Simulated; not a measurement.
**λ, α²F and ρ(T) of CuSnMo in the AlB2 type**

Question: is the lattice of CuSnMo in the AlB2 type stable, and if so, what are its coupling constant and resistivity?

Calculated with an electronic-structure code; DFT PBEsol, scalar-relativistic, plane waves, PAW; PAW set soft_1.

The structure was built from a prototype and need not be the compound's stable phase.

## Step 1: Starting point

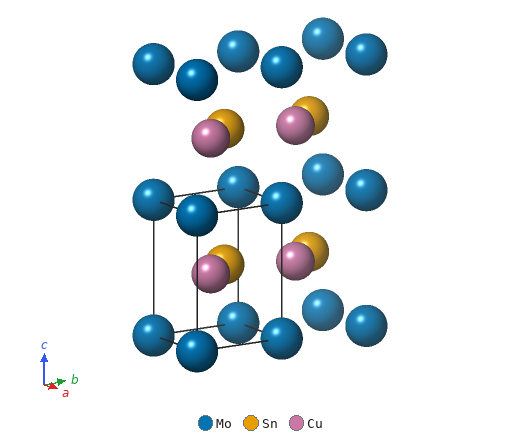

The starting structure, seen slightly off an axis (molybdenum blue, tin orange, copper pink). 1×2×2 cells are drawn. Some periodic images of atoms are drawn too.

## Step 2: Relaxation

Lattice constant and positions set the bands and the force constants, so the cell is relaxed first.

The input, input.yaml:

```yaml
crystal:
  lattice:
    - [3.91079, 0.0, 0.0]
    - [-1.9554, 3.38685, 0.0]
    - [0.0, 0.0, 4.10633]
  atoms:
    - { symbol: Mo, position: [0.0, 0.0, 0.0] }
    - { symbol: Sn, position: [0.33333333, 0.66666667, 0.5] }
    - { symbol: Cu, position: [0.66666667, 0.33333333, 0.5] }
kpoints:
  mp_grid: { grid: [9, 9, 8] }
hamiltonian:
  xc: pbesol
  pseudopotentials: { kind: paw, paw: { folder: soft_1 }, xc_functional: pbe }
scf:
  occupations: { method: gaussian, width: 0.1 }
output:
  forces: true
  stress: true
  eigenvalues: true
relax:
  adjacent_minimum: "off"
  f_tol: 0.005
  max_steps: 80
  cell: { stress_tol: 0.05 }
```

Started as:

```console
$ dft run input.yaml --threads 4 --pin off --max-ram 12288MiB --backend cpu --events-out ev --progress --plain --runs-dir out
```

Numbers of over 12 decimals in the logs are rounded to 6 here.

The program printed:

```text
Engine: dft, aarch64-unknown-linux-gnu
Pseudopotentials: kind: paw
Pseudopotential: Mo, paw, valence charge 14, recommended cutoff 420 eV (normal), soft_1/Mo.paw
Pseudopotential: Sn, paw, valence charge 14, recommended cutoff 420 eV (normal), soft_1/Sn.paw
Pseudopotential: Cu, paw, valence charge 19, recommended cutoff 420 eV (normal), soft_1/Cu.paw
Functional definition: PBEsol
  exchange = pbesol_x
  correlation = pbesol_c
Crystal: 3 atoms, lattice volume = 54.389 Å³
Basis set: ecut = 420 eV, 1105 PW (Γ), exchange–correlation on 54×54×60 points (8 copies of the dense FFT grid, shifted against one another)
Bands: 29, of which v1, the nominal top of the filled ones, is band 24 counted from 1 (23 counted from 0)
Symmetry: 12 space group operations
Space group: P-6m2 (ITA 187), of the structure as read, at distance tolerance 3.8e-5 Å
k-points: 60 of 648 (time reversal used)
Non-local potential: Mo, projectors of the file, l = 0: 3, l = 1: 2, l = 2: 2, l = 3: 1
Non-local potential: Sn, projectors of the file, l = 0: 2, l = 1: 2, l = 2: 2, l = 3: 1
Non-local potential: Cu, projectors of the file, l = 0: 3, l = 1: 2, l = 2: 3, l = 3: 1
PAW form: soft (Blöchl's): semilocal exchange-correlation on the pseudo side does not see the compensation charge
PAW frozen core: Mo, regenerated for the run's functional, and the local potential with it (the file was generated under x = pbe(κ = 0.804, μ = 0.219515), c = pbe(β = 0.066725))
PAW frozen core: Sn, regenerated for the run's functional, and the local potential with it (the file was generated under x = pbe(κ = 0.804, μ = 0.219515), c = pbe(β = 0.066725))
PAW frozen core: Cu, regenerated for the run's functional, and the local potential with it (the file was generated under x = pbe(κ = 0.804, μ = 0.219515), c = pbe(β = 0.066725))
PAW one-centre angular grid: Mo, 590 points (default); XC on 64 Gauss nodes
PAW one-centre angular grid: Sn, 590 points (default); XC on 64 Gauss nodes
PAW one-centre angular grid: Cu, 590 points (default); XC on 64 Gauss nodes
Initial density: superposition of atomic densities (chi_scale 0.1, normalization cell, long waves kept (reshape's long-wave potential 0.00 eV rms))
Initial wavefunctions: pseudopotential atomic-orbital guess
Functional: x = pbesol(κ = 0.804, μ = 0.123457), c = pbesol(β = 0.046)
SCF iter   1: F=—  HF=-17435.713684 eV  |F-HF|=—  |Δ(HF+E_count)|=         —  Δρ=1.30e-1  dr2=1.15e1  ethr=3.10e-3  ⟨swp⟩=5.9  Hψ=6981  notcnv=0
preconditioner: auto → Kerker (q_TF=auto, 2.663 Å⁻¹)  [metal: Δε(μ)=0.017 eV  Ē_g=12.799 eV  σ=0.100 eV  W_gap=0.10  n_scr=20 (ndim 8)  ℏωp=28.0 eV  f_vac=0.000  D(μ)=3.24/eV (n_scr^D=28)]
SCF iter   2: F=—  HF=-17433.862044 eV  |F-HF|=—  |Δ(HF+E_count)|=    1.85e0  Δρ=5.43e-2  dr2=3.23e0  ethr=3.10e-3  ⟨swp⟩=2.4  Hψ=3778  notcnv=0  defer=34
SCF iter   3: F=—  HF=-17433.366485 eV  |F-HF|=—  |Δ(HF+E_count)|=   4.96e-1  Δρ=4.98e-2  dr2=8.81e-1  ethr=3.10e-3  ⟨swp⟩=2.1  Hψ=2805  notcnv=0  defer=34
SCF iter   4: F=—  HF=-17433.185732 eV  |F-HF|=—  |Δ(HF+E_count)|=   1.81e-1  Δρ=8.05e-3  dr2=2.04e-2  ethr=1.87e-3  ⟨swp⟩=2.1  Hψ=3014  notcnv=0  defer=32
SCF iter   5: F=—  HF=-17433.193467 eV  |F-HF|=—  |Δ(HF+E_count)|=   7.73e-3  Δρ=3.60e-3  dr2=1.53e-2  ethr=4.33e-5  ⟨swp⟩=2.1  Hψ=3105  notcnv=0  defer=30
SCF iter   6: F=—  HF=-17433.192276 eV  |F-HF|=—  |Δ(HF+E_count)|=   1.19e-3  Δρ=2.85e-3  dr2=7.66e-3  ethr=3.25e-5  ⟨swp⟩=2.0  Hψ=2915  notcnv=0  defer=30
SCF iter   7: F=—  HF=-17433.191247 eV  |F-HF|=—  |Δ(HF+E_count)|=   1.03e-3  Δρ=1.50e-3  dr2=2.18e-3  ethr=1.63e-5  ⟨swp⟩=1.1  Hψ=1778  notcnv=0  defer=30
SCF iter   8: F=—  HF=-17433.190830 eV  |F-HF|=—  |Δ(HF+E_count)|=   4.17e-4  Δρ=4.10e-4  dr2=1.55e-4  ethr=4.64e-6  ⟨swp⟩=2.0  Hψ=1856  notcnv=0  defer=30
SCF iter   9: F=—  HF=-17433.190799 eV  |F-HF|=—  |Δ(HF+E_count)|=   3.15e-5  Δρ=7.32e-5  dr2=4.08e-6  ethr=3.29e-7  ⟨swp⟩=2.3  Hψ=2354  notcnv=0  defer=30
SCF iter  10: F=—  HF=-17433.190798 eV  |F-HF|=—  |Δ(HF+E_count)|=   7.19e-7  Δρ=6.62e-6  dr2=2.78e-8  ethr=2.13e-10  ⟨swp⟩=7.2  Hψ=8268  notcnv=0
SCF iter  11: F=-17433.190798 eV  HF=-17433.190798 eV  |F-HF|=7.20e-10  |Δ(HF+E_count)|=   5.34e-9  Δρ=1.69e-6  dr2=1.74e-9  ethr=5.92e-11  ⟨swp⟩=2.3  Hψ=5534  notcnv=0
SCF 1 converged in 11 iterations: F = -17433.190798 eV  dr2 = 1.74e-9
  greatest PAW one-centre occupation: 1.000 electrons in one spin orbital (limit 2), on the Cu atom at site 2 (counted from 0), in its partial waves of l = 0
relax step   1: F+E_penalty+E_count = -17433.19079783 eV  Δ(F+E_penalty+E_count) = +0.000e0 eV  max|allowed force component| = 2.806e-16 eV/Å  Δτ_max = 0.0000 Å  P = -1.049 GPa  Ω = 54.389 Å³  (11 SCF iters, dr2 threshold 1.00e-7 eV, accepted)
Crystal: 3 atoms, lattice volume = 53.232 Å³
Basis set: ecut = 420 eV, 1057 PW (Γ), exchange–correlation on 54×54×60 points (8 copies of the dense FFT grid, shifted against one another)
Initial density: handed on by an earlier stage of this run
Initial wavefunctions: those handed on with the density
iter 1 solved again at ethr=2.30e-5 eV; its pass at ethr=3.10e-3 eV (dr2=1.08e-2 eV) is discarded
SCF iter   1: F=—  HF=-17433.693514 eV  |F-HF|=—  |Δ(HF+E_count)|=         —  Δρ=5.39e-3  dr2=1.01e-2  ethr=2.30e-5  ⟨swp⟩=2.0  Hψ=9599  notcnv=0
preconditioner: auto → Kerker (q_TF=auto, 2.672 Å⁻¹)  [metal: Δε(μ)=0.027 eV  Ē_g=12.295 eV  σ=0.100 eV  W_gap=0.15  n_scr=20 (ndim 8)  ℏωp=28.3 eV  f_vac=0.000  D(μ)=2.58/eV (n_scr^D=20)]
SCF iter   2: F=—  HF=-17433.692711 eV  |F-HF|=—  |Δ(HF+E_count)|=   8.03e-4  Δρ=2.74e-3  dr2=2.49e-3  ethr=2.16e-5  ⟨swp⟩=1.2  Hψ=1753  notcnv=0
SCF iter   3: F=—  HF=-17433.692714 eV  |F-HF|=—  |Δ(HF+E_count)|=   2.56e-6  Δρ=1.96e-3  dr2=1.52e-3  ethr=5.30e-6  ⟨swp⟩=2.0  Hψ=3065  notcnv=0
SCF iter   4: F=—  HF=-17433.692401 eV  |F-HF|=—  |Δ(HF+E_count)|=   3.13e-4  Δρ=3.13e-4  dr2=4.38e-5  ethr=3.23e-6  ⟨swp⟩=2.0  Hψ=2104  notcnv=0
SCF iter   5: F=—  HF=-17433.692397 eV  |F-HF|=—  |Δ(HF+E_count)|=   3.38e-6  Δρ=1.63e-4  dr2=9.66e-6  ethr=9.31e-8  ⟨swp⟩=2.0  Hψ=2340  notcnv=0
SCF iter   6: F=—  HF=-17433.692396 eV  |F-HF|=—  |Δ(HF+E_count)|=   1.53e-6  Δρ=2.17e-5  dr2=3.09e-7  ethr=2.06e-8  ⟨swp⟩=2.0  Hψ=2021  notcnv=0
SCF iter   7: F=-17433.692396 eV  HF=-17433.692396 eV  |F-HF|=1.01e-7  |Δ(HF+E_count)|=   1.90e-7  Δρ=1.17e-5  dr2=9.10e-8  ethr=6.38e-10  ⟨swp⟩=5.0  Hψ=5971  notcnv=0
SCF 2 converged in 7 iterations: F = -17433.692396 eV  dr2 = 9.10e-8
[...]
relax step   5: F+E_penalty+E_count = -17434.74399990 eV  Δ(F+E_penalty+E_count) = -2.575e-1 eV  max|allowed force component| = 1.511e-16 eV/Å  Δτ_max = 0.0000 Å  P = +0.875 GPa  Ω = 48.847 Å³  energy of the carried Pulay correction = +1.105e-3 eV  (8 SCF iters, dr2 threshold 3.00e-7 eV, accepted)
relax step   6: F+E_penalty+E_count = -17434.98451703 eV  Δ(F+E_penalty+E_count) = -2.405e-1 eV  max|allowed force component| = 1.141e-16 eV/Å  Δτ_max = 0.0000 Å  P = +0.541 GPa  Ω = 48.084 Å³  energy of the carried Pulay correction = +1.223e-3 eV  (8 SCF iters, dr2 threshold 3.00e-7 eV, accepted)
relax step   7: F+E_penalty+E_count = -17435.20442171 eV  Δ(F+E_penalty+E_count) = -2.199e-1 eV  max|allowed force component| = 9.560e-17 eV/Å  Δτ_max = 0.0000 Å  P = +2.298 GPa  Ω = 46.977 Å³  energy of the carried Pulay correction = +1.445e-3 eV  (6 SCF iters, dr2 threshold 3.00e-7 eV, accepted)
relax step   8: F+E_penalty+E_count = -17435.23296600 eV  Δ(F+E_penalty+E_count) = -2.854e-2 eV  max|allowed force component| = 1.079e-16 eV/Å  Δτ_max = 0.0000 Å  P = +0.368 GPa  Ω = 47.343 Å³  energy of the carried Pulay correction = +1.279e-3 eV  (6 SCF iters, dr2 threshold 3.00e-7 eV, accepted)
relax step   9: F+E_penalty+E_count = -17435.23820792 eV  Δ(F+E_penalty+E_count) = -5.242e-3 eV  max|allowed force component| = 4.009e-17 eV/Å  Δτ_max = 0.0000 Å  P = +0.114 GPa  Ω = 47.426 Å³  energy of the carried Pulay correction = +1.270e-3 eV  (6 SCF iters, dr2 threshold 3.00e-7 eV, accepted)
relax step  10: F+E_penalty+E_count = -17435.23823948 eV  Δ(F+E_penalty+E_count) = -3.156e-5 eV  max|allowed force component| = 9.560e-17 eV/Å  Δτ_max = 0.0000 Å  P = -0.009 GPa  Ω = 47.461 Å³  energy of the carried Pulay correction = +1.261e-3 eV  (6 SCF iters, dr2 threshold 1.96e-7 eV, accepted)
relax step  11: F+E_penalty+E_count = -17435.24556718 eV  Δ(F+E_penalty+E_count) = -7.328e-3 eV  max|allowed force component| = 1.850e-17 eV/Å  Δτ_max = 0.0000 Å  P = +0.316 GPa  Ω = 47.461 Å³  stress off target by 4.93e-1 GPa  SCF on the basis re-selected at this cell (its energy is not comparable with the rows above)  (7 SCF iters)
relax step  12: F+E_penalty+E_count = -17435.24576049 eV  Δ(F+E_penalty+E_count) = -1.933e-4 eV  max|allowed force component| = 5.551e-17 eV/Å  Δτ_max = 0.0000 Å  P = +0.013 GPa  Ω = 47.543 Å³  energy of the carried Pulay correction = -2.235e-5 eV  (6 SCF iters, dr2 threshold 3.00e-7 eV, accepted)
iter 1 solved again at ethr=7.68e-8 eV; its pass at ethr=3.10e-3 eV (dr2=3.61e-5 eV) is discarded
SCF iter   1: F=—  HF=-17435.245755 eV  |F-HF|=—  |Δ(HF+E_count)|=         —  Δρ=4.49e-4  dr2=1.97e-6  ethr=7.68e-8  ⟨swp⟩=3.4  Hψ=11694  notcnv=0
preconditioner: auto → none  [metal: Δε(μ)=0.006 eV  Ē_g=12.834 eV  σ=0.100 eV  W_gap=0.03  n_scr=8 (ndim 8)  ℏωp=30.0 eV  f_vac=0.000  D(μ)=2.33/eV (n_scr^D=26)]
SCF iter   2: F=—  HF=-17435.245778 eV  |F-HF|=—  |Δ(HF+E_count)|=   2.25e-5  Δρ=2.25e-4  dr2=4.95e-7  ethr=4.19e-9  ⟨swp⟩=1.1  Hψ=1746  notcnv=0
SCF iter   3: F=—  HF=-17435.245785 eV  |F-HF|=—  |Δ(HF+E_count)|=   7.23e-6  Δρ=5.69e-6  dr2=9.59e-9  ethr=1.05e-9  ⟨swp⟩=1.0  Hψ=1740  notcnv=0
SCF iter   4: F=—  HF=-17435.245785 eV  |F-HF|=—  |Δ(HF+E_count)|=   2.56e-9  Δρ=4.18e-7  dr2=1.02e-10  ethr=2.04e-11  ⟨swp⟩=2.0  Hψ=2384  notcnv=0
iter 5 did not close the SCF: its close was put off for the readings that it lacked (scf_convergence_deferred on its scf_iter line)
SCF iter   5: F=-17435.245785 eV  HF=-17435.245785 eV  |F-HF|=0.00e0  |Δ(HF+E_count)|=  4.00e-11  Δρ=1.87e-7  dr2=1.26e-11  ethr=1.00e-12  ⟨swp⟩=1.3  Hψ=1758  notcnv=0
iter 6 did not close the SCF: its close was put off for the readings that it lacked (scf_convergence_deferred on its scf_iter line)
SCF iter   6: F=-17435.245785 eV  HF=-17435.245785 eV  |F-HF|=3.64e-12  |Δ(HF+E_count)|=  1.09e-11  Δρ=4.66e-8  dr2=4.73e-13  ethr=1.00e-12  ⟨swp⟩=1.0  Hψ=1740  notcnv=0
iter 7 did not close the SCF: its close was put off for the readings that it lacked (scf_convergence_deferred on its scf_iter line)
SCF iter   7: F=-17435.245785 eV  HF=-17435.245785 eV  |F-HF|=3.64e-12  |Δ(HF+E_count)|=  7.28e-12  Δρ=8.76e-9  dr2=2.70e-14  ethr=1.00e-12  ⟨swp⟩=1.0  Hψ=1740  notcnv=0
iter 8 did not close the SCF: its close was put off for the readings that it lacked (scf_convergence_deferred on its scf_iter line)
SCF iter   8: F=-17435.245785 eV  HF=-17435.245785 eV  |F-HF|=3.64e-12  |Δ(HF+E_count)|=    0.00e0  Δρ=1.12e-9  dr2=3.67e-16  ethr=1.00e-12  ⟨swp⟩=1.0  Hψ=1740  notcnv=0
SCF iter   9: F=-17435.245785 eV  HF=-17435.245785 eV  |F-HF|=3.64e-12  |Δ(HF+E_count)|=  3.64e-12  Δρ=7.53e-10  dr2=2.37e-16  ethr=1.00e-12  ⟨swp⟩=3.0  Hψ=5131  notcnv=0
SCF 13 converged in 9 iterations: F = -17435.245785 eV  dr2 = 2.37e-16
relax step  13: F+E_penalty+E_count = -17435.24578507 eV  Δ(F+E_penalty+E_count) = -2.458e-5 eV  max|allowed force component| = 3.392e-17 eV/Å  Δτ_max = 0.0000 Å  P = +0.013 GPa  Ω = 47.543 Å³  stress off target by 2.41e-2 GPa  SCF on the basis re-selected at this cell (its energy is not comparable with the rows above)  (9 SCF iters)
basis re-selected at this cell: Δ(F+E_penalty+E_count) = -2.458e-5 eV, ΔP = -0.000 GPa vs the last step (what re-selecting the basis moved, of the pressure what is left beyond the Pulay correction that the steps carried, after the strain that the cell walked since its last selection, with what the two solves' SCF thresholds leave and, on support functions, any second-order correction that the steps lacked; it is no m [...]
SCF converged after 9 iterations
Free energy (F): -17435.245785 eV
Harris-Foulkes:  -17435.245785 eV  (|F-HF|=3.64e-12)
Internal energy: -17435.234124 eV  (E = F + TS)
E sigma→0 (E₀):  -17435.239954 eV
Entropy (-TS):   -0.011662 eV (-3.887 meV/atom)
Fermi energy:    17.552233 eV
--- Per-component energies (eV) ---
  E_band       = -441.429857
  E_kinetic    = 855.303284
  E_local      = -6609.012449  (includes V_loc(G=0)·N_el)
  E_nonlocal   = 1190.788353
  E_hartree    = 2868.396468
  E_xc         = -369.325277
  E_vxc        = -389.768283  (∫ρ·V_xc dr)
  E_paw        = -9230.317166  (= ΣΔE_a)
  E_vpaw       = -1225.535007  (= ΣTr[D̂ρ^β])
  E_aug_tail   = 0.001307  (compensation charges beyond the density's cutoff)
  E_ewald      = -6141.768985
  E_core_change = 0.700342  (= ΣΔE_core)
  E_smearing   = -0.011662  (= −TS)
  E_closure    = -0.000000  (closes the sum)
  Σ components = -17435.245785   (vs F -17435.245785, Δ=0.00e0)
--- Forces (eV/Å), atoms counted from 1 ---
  atom   1  Mo    -0.00000000     0.00000000    -0.00000000
  atom   2  Sn    -0.00000000     0.00000000    -0.00000000
  atom   3  Cu    -0.00000000    -0.00000000     0.00000000
  max |Σ_I F_I| component: 1.20e-16 eV/Å
--- Stress (GPa, compression-positive) ---
        0.024125       0.000000      -0.000000
        0.000000       0.024125      -0.000000
       -0.000000      -0.000000      -0.009930
  P = ⅓ Tr σ = 0.0128 GPa (0.128 kbar)
--- Band table (eV; the first three rows and the last of 60) ---
  k-point 0: bands = [... 20 lower, 14.7825, 14.9399, 18.1887, 18.9493, 18.9493, 20.3630, 20.3630, 22.7200, ... 1 higher]
  k-point 1: bands = [... 20 lower, 15.1516, 15.3934, 17.9936, 17.9936, 18.3483, 21.4682, 21.4682, 22.4381, ... 1 higher]
  k-point 2: bands = [... 20 lower, 15.8257, 16.2158, 16.9334, 16.9334, 18.8652, 19.9332, 21.8614, 21.8614, ... 1 higher]
  k-point 59: bands = [... 20 lower, 15.5423, 16.0411, 16.1207, 18.4289, 19.0674, 19.2092, 19.2476, 20.8052, ... 1 higher]
--- Relaxed structure (11 steps of the walk, 11 accepted, 2 SCFs on fresh bases) ---
  F+E_penalty+E_count = -17435.24578507 eV   max|allowed force component| = 3.392e-17 eV/Å   (the final SCF, on the basis selected at the relaxed cell)
  cell:  # Å, volume = 47.5433 Å³
    - [4.400170, 3.2479844548092347e-6, 0.0]
    - [-2.200088, 3.810658, 0.0]
    - [0.0, 0.0, 2.835435]
  atoms:
    - { symbol: Mo, position: [0, 0, 0.0] }
    - { symbol: Sn, position: [0.333333, 0.666667, 0.5] }
    - { symbol: Cu, position: [0.666667, 0.333333, 0.5] }
```

Elapsed: 32 s, on 4 threads of Arm Neoverse V2, shared host; peak memory 0.54 GiB; 2 min of CPU time.

Relaxation path:

```csv
step,energy less that of the first step (eV),largest force component (eV/Å),pressure (GPa),volume (Å³)
1,0.0000,0.0000,-1.05,54.39
2,-0.5016,0.0000,-1.91,53.23
3,-0.9255,0.0000,-1.63,51.81
4,-1.2957,0.0000,-1.81,50.63
5,-1.5532,0.0000,0.87,48.85
6,-1.7937,0.0000,0.54,48.08
7,-2.0136,0.0000,2.30,46.98
8,-2.0422,0.0000,0.37,47.34
9,-2.0474,0.0000,0.11,47.43
10,-2.0474,0.0000,-0.01,47.46
11*,-2.0548,0.0000,0.32,47.46
12,-2.0550,0.0000,0.01,47.54
13*,-2.0550,0.0000,0.01,47.54
```

Relaxation steps marked * repeat the geometry before them on a plane-wave basis chosen anew for their cell, so energy and pressure can jump there.

The run keeps the 12 symmetry operations that it works with, so distortions that break them were not tested.

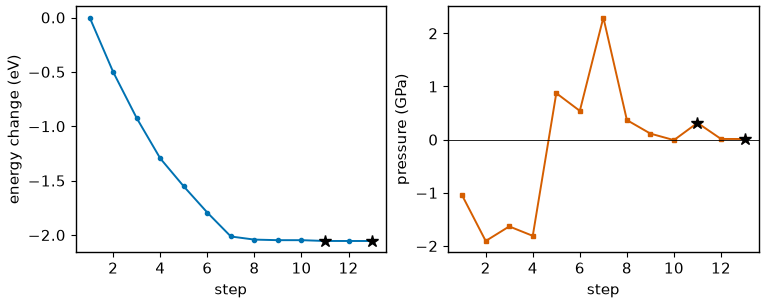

Energy and pressure along the relaxation. Stars mark steps on a basis chosen anew.

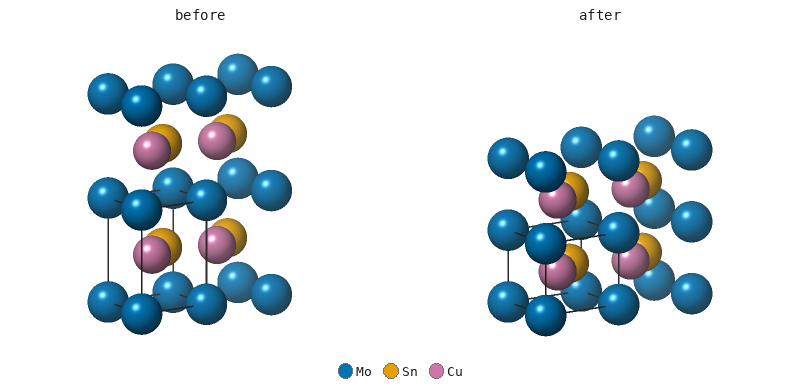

Before and after, at one scale.

| cell as run | before | after | change |
| --- | --- | --- | --- |
| a (Å) | 3.911 | 4.400 | +12.5 % |
| b (Å) | 3.911 | 4.400 | +12.5 % |
| c (Å) | 4.106 | 2.835 | -30.9 % |
| volume (Å³/atom) | 18.13 | 15.85 | -12.6 % |

Final coordinates:

```xyz
3
Lattice="4.4002 0.0000 0.0000 -2.2001 3.8107 0.0000 0.0000 0.0000 2.8354" Properties=species:S:1:pos:R:3 pbc="T T T"
Mo    0.0000    0.0000    0.0000
Sn    0.0000    2.5404    1.4177
Cu    2.2001    1.2702    1.4177
```

This step gave:

```
pressure          : 0.01277 GPa
volume per atom   : 15.85 Å³/atom
metallic on mesh  : yes
gap on the k-mesh : 0 eV
```

The largest force is now zero by symmetry and the largest stress component 0.024 GPa.

## Step 3: Relaxation

The relaxation is repeated from the new cell as a check.

input.yaml, the sections that differ from step 2:

```yaml
crystal:
  lattice:
    - [4.4001702306, 3.248e-06, 0.0]
    - [-2.2000879281, 3.8106575766, 0.0]
    - [0.0, 0.0, 2.835434614]
  atoms:
    - { symbol: Mo, position: [0.0, 0.0, 0.0] }
    - { symbol: Sn, position: [0.3333333333, 0.6666666667, 0.5] }
    - { symbol: Cu, position: [0.6666666667, 0.3333333333, 0.5] }
kpoints:
  mp_grid: { grid: [9, 9, 10] }
# hamiltonian, scf, output, relax: as in step 2
```

The program printed:

```text
[the first part of the log is left out]
  E_paw        = -9230.362604  (= ΣΔE_a)
  E_vpaw       = -1225.611515  (= ΣTr[D̂ρ^β])
  E_aug_tail   = 0.001307  (compensation charges beyond the density's cutoff)
  E_ewald      = -6141.731512
  E_core_change = 0.700342  (= ΣΔE_core)
  E_smearing   = -0.011495  (= −TS)
  E_closure    = 0.000000  (closes the sum)
  Σ components = -17435.246421   (vs F -17435.246421, Δ=0.00e0)
[...]
--- Stress (GPa, compression-positive) ---
        0.019981       0.000000       0.000000
        0.000000       0.019981       0.000000
        0.000000       0.000000       0.006775
  P = ⅓ Tr σ = 0.0156 GPa (0.156 kbar)
--- Band table (eV; the first three rows and the last of 72) ---
[...]
--- Relaxed structure (3 steps of the walk, 3 accepted, 1 SCFs on fresh bases) ---
[...]
cell:  # Å, volume = 47.5427 Å³
    - [4.399545, 3.2475096484848015e-6, 0.0]
    - [-2.199776, 3.810116, 0.0]
    - [0.0, 0.0, 2.836207]
  atoms:
    - { symbol: Mo, position: [0, 0, 0.0] }
    - { symbol: Sn, position: [0.333333, 0.666667, 0.500000] }
    - { symbol: Cu, position: [0.666667, 0.333333, 0.500000] }
```

Elapsed: 11 s, on 4 threads; peak memory 0.54 GiB; 40 s of CPU time.

Little changed from the start: no atom moved by 0.005 Å and no cell edge by 0.1 %.

Numbers from this step:

| Item | Value |
| --- | --- |
| pressure | 0.01558 GPa |

The largest force is now zero by symmetry and the largest stress component 0.020 GPa.

(Continued in part 2 of 3.)

[Logs are printed without paths, hosts, clocks, repeated set-up lines and the standing remarks that a program may print on its own settings, such as how far it seeks lower states.]

[Hosts, paths, dates, database ids (printed as entryN), source tags and the programs' standing remarks are cut or masked in the printed files.]
